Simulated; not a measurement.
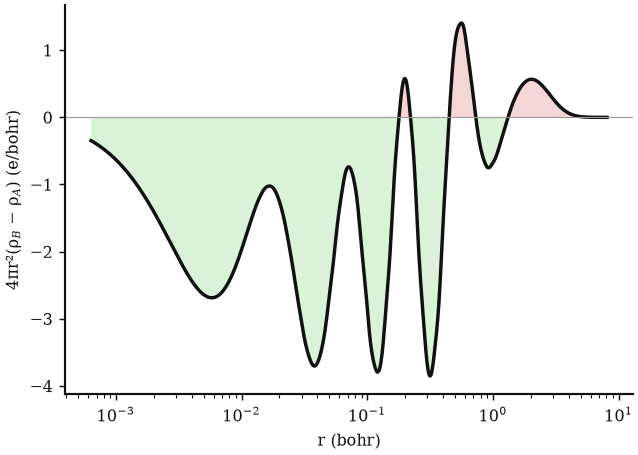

Two nuclei with the same 78 electrons, [Xe] 4f14 5d10, were computed: Au⁺; Hg²⁺. All numbers are computed, not measured: scalar-relativistic Kohn-Sham, LB94 model potential, spin-polarised, spherical densities, finite nucleus (the in-house radial solver).

The plot shows the radial density of run B less that of run A; on the logarithmic r axis, areas aren't charges.

Question: Assign A and B and describe the change of the density.

Answer: A is Hg²⁺; B is Au⁺. B holds 1.2 electrons more than A where the difference is positive (most at r = 0.56 bohr) and 1.2 electrons fewer where it is negative (most at r = 0.32 bohr), with no net change. The larger nuclear charge draws every shell in.

Cost: of two timed runs behind this, the shorter needed 7.9 s of wall time and the longer 8.2 s, on one thread (processor not recorded).
